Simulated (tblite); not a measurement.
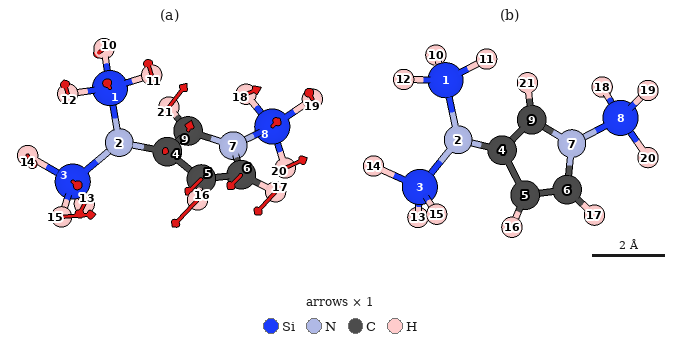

The structure of C4H12N2Si3 before (left) and after (right) a relaxation, at one scale. The red arrows give the displacements, at their true length.

The picture is a ball-and-stick view, seen at a tilt.

All numbers below come from GFN2-xTB geometry optimisation, gas phase in tblite. 

Question: Describe what moved and what it gained.

Answer: The atom that moves furthest after the best rigid fit is H16 (1.67 Å). By element the largest moves are H 1.67 Å, C 1.06 Å, Si 0.80 Å, N 0.10 Å. Near-neighbour distances that change, for instance: Si1–N2 1.811 → 1.741 Å, N7–Si8 1.795 → 1.742 Å, C4–C5 1.379 → 1.423 Å, N7–C9 1.338 → 1.376 Å. Among the angles between lasting bonds that change: N7–C9–H21 128.2° → 120.2°, H13–Si3–H14 103.9° → 111.0°, C4–C9–H21 122.9° → 129.9°. Groups turn about N2–C4 by about 65°, N7–Si8 by about 45°. After 202 geometry steps the energy has fallen by 0.521 eV. Cost: 4 s on 1 thread of Arm Neoverse N1, on a shared host.
